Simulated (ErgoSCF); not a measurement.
# UBPW91(Ergo)/6-311G(d,p) run of PH (SMILES [PH])

What is the vertical ionisation energy of PH at UBPW91(Ergo)/6-311G**? 

The calculation is run with ErgoSCF 3.8.

2 further runs of the same task are left out: 2 that didn't finish.

### Step 1. The molecule

PH: 2 atoms, total charge 0, spin state triplet. As SMILES, `[PH]`. Geometry: relaxed at GFN2-xTB.

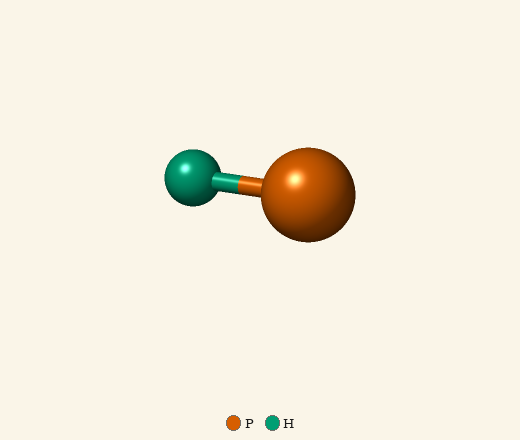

The structure, seen from a chosen angle (phosphorus orange, hydrogen teal).

### Step 2. A single-point energy at UBPW91(Ergo)/6-311G(d,p)

The input, ergo.in:

```
# HP
set_nthreads(1)
spin_polarization = 2
scf.output_mulliken_pop = 1
scf.use_diagonalization = 1
scf.max_number_of_iterations = 100
basis = "6-311Gss"
tmpdir = "."
molecule_inline Angstrom
P        0.000000       0.000000       0.000000
H        0.000000       0.000000       1.399070
EOF
run "BPW91"
```

Launch:

```console
$ ergo ergo.in
```

Log:

```text
[...]
INDF Weighted mixed functional:
[...]
INSC Energy   1 =       -199.72808368452
[...]
INDE E_LUMO =         -0.13214618342
[...]
INSC Energy  13 =       -341.90309835052  ( diff     -0.000000000003070 )
[...]
RESC CONVERGED after  13 iterations.
RESC FINAL ENERGY:       -341.90309835052
RESC FINAL <S2> =          2.00833977113
[...]
INSC SCF: dipole_moment_x [atomic units] =      -0.00000000
INSC SCF: dipole_moment_y [atomic units] =      -0.00000000
INSC SCF: dipole_moment_z [atomic units] =       0.26388085
[...]
```

It took 1.6 s on 1 thread of Intel Xeon Platinum 8488C (Sapphire Rapids), shared host; peak memory 0.27 GiB.

### Step 3. The doublet cation at the same level

The input, input.ego:

```
set_nthreads(1)
molecule_inline Angstrom
P      0.000000     0.000000     0.000000
H      0.000000     0.000000     1.399070
EOF
tmpdir = "."
scf.output_mulliken_pop = 1
charge = 1
scf.use_diagonalization = 1
basis = "6-311Gss"
spin_polarization = 1
scf.max_number_of_iterations = 100
run "BPW91"
```

Launch:

```console
$ ergo < input.ego
```

Log:

```text
[...]
INDF Weighted mixed functional:
[...]
INSC Energy   1 =       -191.79036075693
[...]
INDE E_LUMO =         -0.50261026726
[...]
INSC Energy  12 =       -341.52080147630  ( diff     -0.000000000001933 )
[...]
RESC CONVERGED after  12 iterations.
RESC FINAL ENERGY:       -341.52080147630
RESC FINAL <S2> =          0.75474384182
[...]
INSC SCF: dipole_moment_x [atomic units] =       0.00000000
INSC SCF: dipole_moment_y [atomic units] =       0.00000000
INSC SCF: dipole_moment_z [atomic units] =       0.46315324
[...]
```

Run time: 1.7 s. Hardware: 1 thread of Intel Xeon Platinum 8488C (Sapphire Rapids), shared host; peak memory 0.27 GiB.

### Step 4. What came out

At UBPW91(Ergo)/6-311G**:

```
                                          quantity          value
                          triplet PH: total energy  -341.90310 Eh
                         triplet PH: dipole moment         0.67 D
                                  triplet PH: ⟨S²⟩          2.008
                      doublet cation: total energy  -341.52080 Eh
                              doublet cation: ⟨S²⟩          0.755
vertical ionisation energy (to the doublet cation)      10.403 eV
```

In words: The vertical ionisation energy comes to 10.40 eV (240 kcal/mol).
